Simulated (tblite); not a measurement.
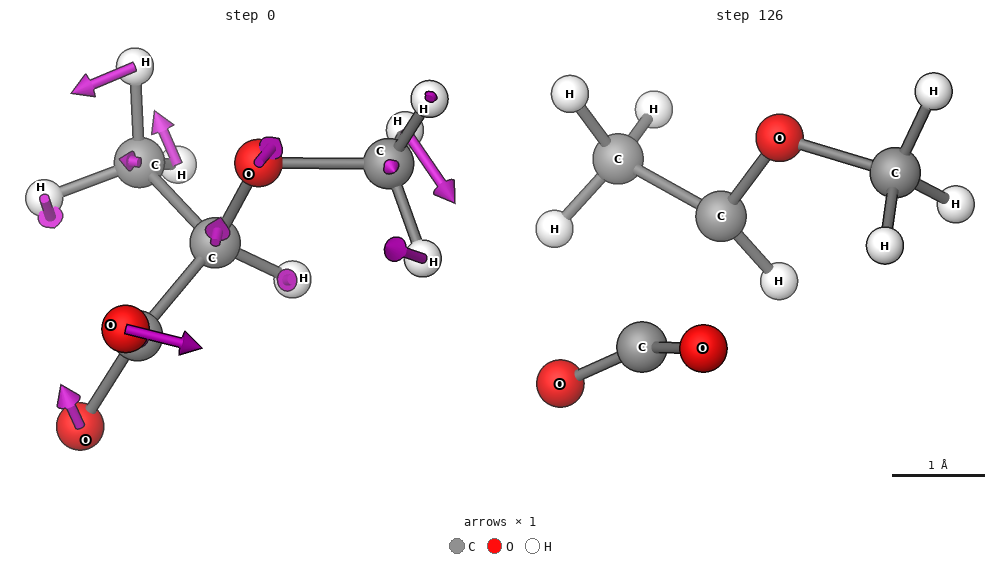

The structure of C₄H₇O₃ (multiplicity 2) before (left) and after (right) a relaxation, at one scale. The purple arrows give the displacements, at their true length.

A ball-and-stick model, seen from a free direction.

Level of theory: GFN2-xTB geometry optimisation, gas phase (tblite 0.8.0). 

> Summarise the run.

Over 126 geometry steps the energy falls by 55.3 kcal/mol. The largest move after the best rigid fit is that of an H atom, 1.05 Å. By element the largest moves are H 1.05 Å, O 0.88 Å, C 0.43 Å. Some distances before and after: C–C 1.478 → 2.025 Å, C–O 1.392 → 1.174 Å, C–O 1.270 → 1.177 Å, C–O 1.414 → 1.348 Å. Bonds break, among them: C–C (1.48 → 2.02 Å). Among the angles between lasting bonds that change: O–C–O 122.3° → 152.3°, C–O–C 105.3° → 118.1°, C–C–H 108.2° → 117.1°. Groups turn about C–C by about 50°, C–O by about 35°. Cost: 0.63 s on 1 thread of Arm Neoverse V1, on a shared host.
